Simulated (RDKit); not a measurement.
# One shape, several levels: C3H2O (SMILES C#CC=O)

Aim: a comparison of 3 runs (MMFF94, UFF, extended Hückel) of C3H2O. 

The calculation is run with RDKit 2026.09.1.

### Step 1. Starting point

C3H2O has 6 atoms, charge 0, and is taken as a singlet. As SMILES, `C#CC=O`. Geometry: relaxed at PBE0-D4/def2-TZVP.

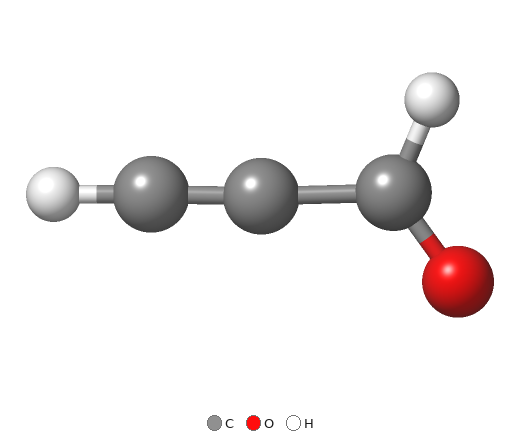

Viewed from a chosen angle; carbon grey, oxygen red, hydrogen white.

### Step 2. A single-point energy at MMFF94 (run 1)

Input file mol.xyz:

```xyz
6

C     -0.362100     1.068300    -1.031800
C     -0.096200     0.205600    -0.238600
C      0.272800    -0.794900     0.734400
O     -0.319100    -1.829900     0.889400
H     -0.613300     1.822400    -1.741500
H      1.160000    -0.535700     1.342000
```

Input file ff.py:

```python
import json
import numpy as np
from rdkit import Chem
from rdkit.Chem import AllChem
from rdkit.Chem import rdDetermineBonds

molecule = Chem.MolFromXYZFile("mol.xyz")
rdDetermineBonds.DetermineBonds(molecule, charge=0)
print("perceived SMILES:", Chem.MolToSmiles(Chem.RemoveHs(molecule)))
symbols = [a.GetSymbol() for a in molecule.GetAtoms()]
start = molecule.GetConformer().GetPositions().copy()

props = AllChem.MMFFGetMoleculeProperties(molecule, mmffVariant="MMFF94")
ff = AllChem.MMFFGetMoleculeForceField(molecule, props)
e = ff.CalcEnergy()
g = np.array(ff.CalcGrad()).reshape(-1, 3)
print(f"MMFF94 energy {e:.5f} kcal/mol, gradient norm {np.linalg.norm(g):.4f} kcal/mol/angstrom")
print("atom  type  charge   gradient")
for i, a in enumerate(symbols):
    print(f"{a:<2}{i + 1:<3} {props.GetMMFFAtomType(i):4d} {props.GetMMFFPartialCharge(i):8.4f}  " + " ".join(f"{c:9.4f}" for c in g[i]))
names = ["Bond", "Angle", "StretchBend", "Oop", "Torsion", "VdW", "Ele"]
terms = []
for name in names:
    for other in names:
        getattr(props, f"SetMMFF{other}Term")(other == name)
    terms.append(AllChem.MMFFGetMoleculeForceField(molecule, props).CalcEnergy())
    print(f"{name:<12} {terms[-1]:11.5f} kcal/mol")
json.dump(dict(symbols=symbols, start=start.tolist(), energy=e, gradient=g.tolist(), charges_other=[props.GetMMFFPartialCharge(i) for i in range(len(symbols))], atom_types=[str(props.GetMMFFAtomType(i)) for i in range(len(symbols))], energy_term_names=names, energy_terms=terms), open("results.json", "w"))
```

Run with:

```console
$ python ff.py
```

Log:

```text
perceived SMILES: C#CC=O
MMFF94 energy 7.76614 kcal/mol, gradient norm 63.3128 kcal/mol/angstrom
atom  type  charge   gradient
C 1      4  -0.1770     2.1439    2.2836    0.3893
C 2      4  -0.1050     0.7954    2.0730   -0.6513
C 3      3   0.6150   -31.3219  -34.7047   -4.8497
O 4      7  -0.5700    26.6701   32.4308    2.2529
H 5      5   0.1770    -0.2330   -0.1915   -0.0769
H 6      5   0.0600     1.9456   -1.8912    2.9357
Bond             0.39846 kcal/mol
Angle            0.36140 kcal/mol
StretchBend      0.02757 kcal/mol
Oop              0.00000 kcal/mol
Torsion          0.00000 kcal/mol
VdW             -0.02268 kcal/mol
Ele              7.00138 kcal/mol
```

Run time: 0.12 s. Hardware: 1 thread of Intel Xeon 6975P-C (Granite Rapids), shared host.

### Step 3. A single-point energy at UFF (run 2)

Input file mol.sdf:

```

     RDKit          3D

  6  5  0  0  0  0  0  0  0  0999 V2000
   -0.3621    1.0683   -1.0318 C   0  0  0  0  0  0  0  0  0  0  0  0
   -0.0962    0.2056   -0.2386 C   0  0  0  0  0  0  0  0  0  0  0  0
    0.2728   -0.7949    0.7344 C   0  0  0  0  0  0  0  0  0  0  0  0
   -0.3191   -1.8299    0.8894 O   0  0  0  0  0  0  0  0  0  0  0  0
   -0.6133    1.8224   -1.7415 H   0  0  0  0  0  0  0  0  0  0  0  0
    1.1600   -0.5357    1.3420 H   0  0  0  0  0  0  0  0  0  0  0  0
  2  1  3  0
  3  2  1  0
  4  3  2  0
  5  1  1  0
  6  3  1  0
M  END
$$$$
```

Input file ff.py:

```python
# UFF energy with RDKit
import json
import numpy as np
from rdkit import Chem
from rdkit.Chem import AllChem

mol = Chem.MolFromMolFile("mol.sdf", removeHs=False)
symbols = [a.GetSymbol() for a in mol.GetAtoms()]
start = mol.GetConformer().GetPositions().copy()

ff = AllChem.UFFGetMoleculeForceField(mol)
e = ff.CalcEnergy()
g = np.array(ff.CalcGrad()).reshape(-1, 3)
print(f"UFF energy {e:.5f} kcal/mol, gradient norm {np.linalg.norm(g):.4f} kcal/mol/angstrom")
json.dump(dict(symbols=symbols, start=start.tolist(), energy=e, gradient=g.tolist()), open("results.json", "w"))
```

Run with:

```console
$ python ff.py
```

Log:

```text
UFF energy 3.72456 kcal/mol, gradient norm 150.8312 kcal/mol/angstrom
```

It took 0.12 s on 1 thread of Intel Xeon 6975P-C (Granite Rapids), shared host.

### Step 4. The charge distribution at extended Hückel (run 3)

mol.xyz is that of step 2.

Input file ff.py:

```python
# eht eht with RDKit
import json
import numpy as np
from rdkit import Chem
from rdkit.Chem import AllChem
from rdkit.Chem import rdDetermineBonds
from rdkit.Chem import rdEHTTools

molecule = Chem.MolFromXYZFile("mol.xyz")
symbols = [a.GetSymbol() for a in molecule.GetAtoms()]
start = molecule.GetConformer().GetPositions().copy()

ok, res = rdEHTTools.RunMol(molecule, keepOverlapAndHamiltonianMatrices=True)
if not ok:
    raise RuntimeError("the extended Hueckel run failed")
eps = np.array(res.GetOrbitalEnergies())
nel = res.numElectrons
homo = (nel + 1) // 2 - 1
print(f"{res.numOrbitals} orbitals, {nel} valence electrons, sum of one-electron energies {res.totalEnergy:.4f} eV")
for i in range(max(0, homo - 5), min(len(eps), homo + 4)):
    print(f"{i + 1:4d} {eps[i]:10.4f} eV", "(HOMO)" if i == homo else "(LUMO)" if i == homo + 1 else "")
q = np.array(res.GetAtomicCharges())
print("Mulliken charges:", " ".join(f"{a}{i + 1}={c:+.3f}" for i, (a, c) in enumerate(zip(symbols, q))))
op = res.GetReducedOverlapPopulationMatrix()
pairs = [(k, i, op[i * (i + 1) // 2 + k]) for i in range(len(symbols)) for k in range(i) if abs(op[i * (i + 1) // 2 + k]) > 0.1]
print("reduced overlap populations above 0.1")
for k, i, p in pairs:
    print(f"  {symbols[k]}{k + 1}-{symbols[i]}{i + 1} {p:7.3f}")
json.dump(dict(symbols=symbols, start=start.tolist(), energy=res.totalEnergy * 23.060548, homo=eps[homo], lumo=eps[homo + 1] if homo + 1 < len(eps) else None, orbital_energies=eps.round(4).tolist(), charges_mulliken=q.tolist(), bond_orders=[[k + 1, i + 1, round(p, 4)] for k, i, p in pairs], nel=nel), open("results.json", "w"))
```

Run with:

```console
$ python ff.py
```

Log:

```text
18 orbitals, 20 valence electrons, sum of one-electron energies -378.8985 eV
   5   -15.8683 eV
   6   -15.5674 eV
   7   -15.1116 eV
   8   -13.6451 eV
   9   -13.6324 eV
  10   -13.3559 eV (HOMO)
  11    -9.9981 eV (LUMO)
  12    -6.8863 eV
  13    -5.4027 eV
Mulliken charges: C1=-0.038 C2=-0.014 C3=+0.949 O4=-1.030 H5=+0.114 H6=+0.019
reduced overlap populations above 0.1
  C1-C2   1.877
  C2-C3   0.924
  C3-O4   0.951
  C1-H5   0.788
  C3-H6   0.769
```

Run time: 0.12 s. Hardware: 1 thread of Intel Xeon 6975P-C (Granite Rapids), shared host.

Atomic charges (e):

```csv
atom,Mulliken
C1,-0.038
C2,-0.014
C3,+0.949
O4,-1.030
H5,+0.114
H6,+0.019
```

### Step 5. Overview of the runs

```csv
run,level,task,energy (Eh),largest force (eV/Å),wall time
1,MMFF94,energy,0.012376,2.038,0.12 s
2,UFF,energy,0.005935,5.305,0.12 s
3,extended Hückel,properties,-13.924261,–,0.12 s
```

### Step 6. Outcome

```
                      quantity         value
run 3: sum of orbital energies  -13.92426 Eh
            run 3: HOMO energy     -13.36 eV
            run 3: LUMO energy     -10.00 eV
          run 3: HOMO–LUMO gap       3.36 eV
```

What this shows: Force-field and semi-empirical energies have zeros of their own, so their totals don't compare. All runs together took 0.36 s, the longest 0.12 s.
